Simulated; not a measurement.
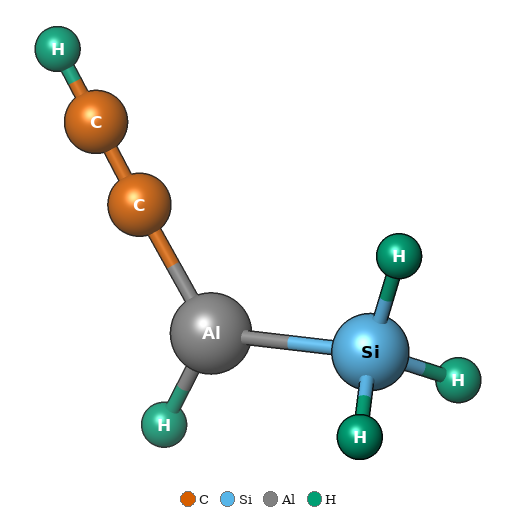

The geometry was computed by an optimisation with PBE0-D4/def2-TZVP. No frequency run is at hand to confirm it as a minimum. Properties computed with RKS r2SCAN-D4/def2-TZVPP.

Estimate the dispersion correction.

−4.0 kJ/mol.

The r2SCAN-D4/def2-TZVPP run behind this (9 atoms in its input) took 4.6 s (wall time) on 2 threads of Arm Neoverse V2. The host was shared, so the time is rough. The program was a development build.
